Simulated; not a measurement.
# Calculations on C₃H₆OS

Part 1: Relaxation

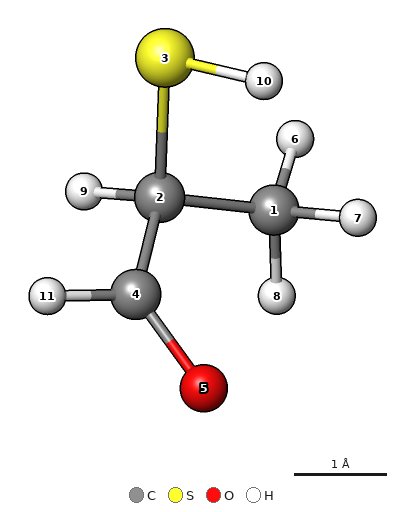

Starting structure of C3H6OS. The picture is a ball-and-stick view, seen from a free direction.

The run was meant to prepare an end point of a later path (torsion) calculation, from a guessed geometry; whether the relaxed structure still is that end point isn't judged here.

Theory: RKS PBE/6-31G* in the program.

Input file:
```yaml
crystal:
  periodic: [false, false, false]
  atoms:
    - { symbol: C, position_ang: [-0.2736, 0.7733, 0.867] }
    - { symbol: C, position_ang: [0.1929, -0.4796, 0.2477] }
    - { symbol: S, position_ang: [1.9148, -0.2915, -0.2406] }
    - { symbol: C, position_ang: [-0.5135, -0.8859, -0.9819] }
    - { symbol: O, position_ang: [-1.5103, -0.2621, -1.487] }
    - { symbol: H, position_ang: [0.2447, 1.1114, 1.7493] }
    - { symbol: H, position_ang: [-0.2502, 1.6537, 0.1484] }
    - { symbol: H, position_ang: [-1.3327, 0.7238, 1.1452] }
    - { symbol: H, position_ang: [0.1221, -1.2686, 1.0241] }
    - { symbol: H, position_ang: [1.7717, 0.7328, -1.0531] }
    - { symbol: H, position_ang: [-0.3006, -1.8644, -1.3984] }
basis:
  gaussian: { orbitals: "6-31G*" }
hamiltonian:
  xc: pbe
relax:
  f_tol: 0.015
  max_steps: 40
```

Command:
```bash
dft run input.yaml --threads 1 --pin off --max-ram 2048MiB --backend cpu --events-out ev --progress --plain --runs-dir out
```

What does the optimiser find from here?

The atom that moves furthest after the best rigid fit is O5 (0.20 Å). By element the largest moves are O 0.20 Å, H 0.12 Å, C 0.10 Å, S 0.08 Å. Some distances before and after: C4–O5 1.280 → 1.221 Å, C2–S3 1.800 → 1.858 Å, C1–C2 1.473 → 1.523 Å, C2–C4 1.475 → 1.524 Å. Bond angles that change, for instance: S3–C2–H9 109.0° → 102.5°, C2–C1–H6 117.3° → 110.9°, O5–C4–H11 116.2° → 121.9°. Over 8 accepted moves (10 points after the start) the energy falls by 11.2 kcal/mol. Largest force component: 4.5 eV/Å at the start, 0.011 eV/Å at the end. The line search rejected the trial steps at points 3, 8 of the run, counted from 0. Cost: 44 s on 1 thread of Arm Neoverse V1, with other jobs on the host, peak memory 0.17 GiB.

Step by step:

```tsv
step	E − E(0), kcal/mol	largest force component, eV/Å	note
0	0.00	4.5404	
1	-2.56	4.3137	
2	-7.98	2.4364	
3	-7.40	2.9473	rejected
4	-11.07	0.2966	
5	-11.16	0.0840	
6	-11.19	0.0342	
7	-11.20	0.0197	
8	-11.19	0.1026	rejected
9	-11.20	0.0111	
10	-11.20	0.0108
```

Final geometry:

```xyz
11

C    -0.3466    0.8355    0.8997
C     0.1861   -0.4446    0.2698
S     1.9648   -0.3538   -0.2599
C    -0.5705   -0.8804   -0.9798
O    -1.3610   -0.1655   -1.5757
H     0.2705    1.1359    1.7600
H    -0.3594    1.6540    0.1621
H    -1.3858    0.6835    1.2397
H     0.1925   -1.2863    0.9879
H     1.7822    0.6720   -1.1370
H    -0.3075   -1.9073   -1.3460
```

The end point in the same view:

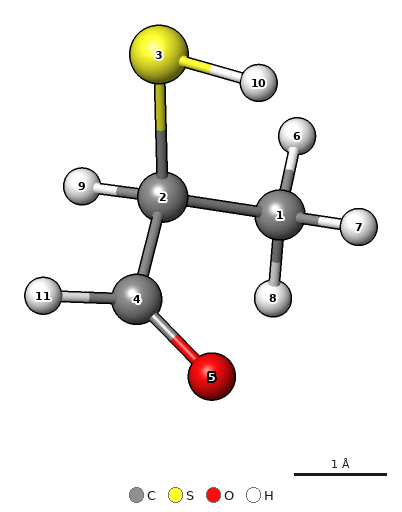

Part 2: Relaxation

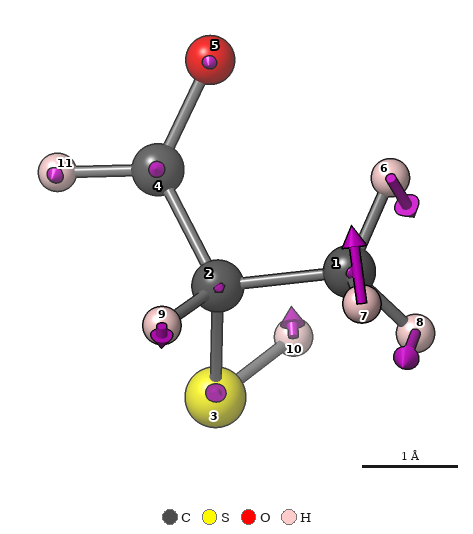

A relaxation of C3H6OS. The starting structure is drawn; purple arrows show the displacements, at their true length. The two geometries are superimposed by the best rigid fit.

The picture is a ball-and-stick view, seen from a free direction.

The run was meant to prepare an end point of a later path (torsion) calculation, from a guessed geometry; whether the relaxed structure still is that end point isn't judged here.

All numbers below come from RKS PBE/6-31G*.

Input
```yaml
crystal:
  periodic: [false, false, false]
  atoms:
    - { symbol: C, position_ang: [-0.2736, 0.7733, 0.867] }
    - { symbol: C, position_ang: [0.1929, -0.4796, 0.2477] }
    - { symbol: S, position_ang: [-1.1551, -1.67191, 0.23963] }
    - { symbol: C, position_ang: [1.30372, -1.15947, 0.94041] }
    - { symbol: O, position_ang: [1.89922, -0.70547, 1.97826] }
    - { symbol: H, position_ang: [0.2447, 1.1114, 1.7493] }
    - { symbol: H, position_ang: [-0.2502, 1.6537, 0.1484] }
    - { symbol: H, position_ang: [-1.3327, 0.7238, 1.1452] }
    - { symbol: H, position_ang: [0.46771, -0.23851, -0.79953] }
    - { symbol: H, position_ang: [-1.37598, -1.71864, 1.53533] }
    - { symbol: H, position_ang: [1.77125, -2.00842, 0.45362] }
basis:
  gaussian: { orbitals: "6-31G*" }
hamiltonian:
  xc: pbe
relax:
  f_tol: 0.015
  max_steps: 40
```

Run as
```bash
dft run input.yaml --threads 1 --pin off --max-ram 2048MiB --backend cpu --events-out ev --progress --plain --runs-dir out
```

### Atoms of which element are displaced furthest, and by how much?

Hydrogen: up to 0.85 Å, against 0.27 Å for sulfur.

### Describe the change and its energy.

Over 16 accepted moves (18 points after the start) the energy falls by 15.7 kcal/mol. The largest force component goes from 3.4 to 0.0087 eV/Å. The line search rejected the trial steps at points 11, 15 of the run, counted from 0. The largest moves after the best rigid fit, 0.85 Å, are those of H7 and H8. By element the largest moves are H 0.85 Å, S 0.27 Å, C 0.17 Å, O 0.15 Å. Near-neighbour distances that change, for instance: C2–S3 1.800 → 1.859 Å, C4–O5 1.280 → 1.221 Å, C1–C2 1.473 → 1.523 Å, C2–C4 1.475 → 1.524 Å. Bond angles that change, for instance: C2–C1–H6 117.3° → 110.6°, H7–C1–H8 102.4° → 108.9°, S3–C2–H9 109.0° → 102.5°. Among other motions, groups turn about C1–C2 by about 55°.

Part 3: Path

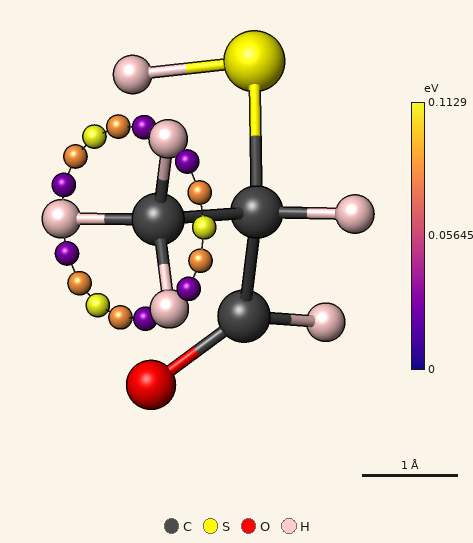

NEB run on C₃H₆OS. Images are numbered from 0 (start) to 6 (end). The start is drawn whole; smaller spheres mark the moving atoms (H) in the later images, joined by lines and coloured by the energy of the image relative to the start. A ball-and-stick model, seen from a free direction.

The calculation used an electronic-structure code, RKS PBE/6-31G*. Settings: 5 movable images; climbing image; force threshold 0.03 eV/Å; iteration limit 60; starting path through a guess of the saddle point.

Describe the path and its energy.

The motion is a rotation about the C–C bond by about 120°. No bond forms or breaks between the ends. The barrier is about 0.113 eV in both directions, with image 3 at the top; the ends have the same energy. The band is converged. At the top, the vibrational analysis gives one imaginary mode (204i cm⁻¹), as a transition state must have.
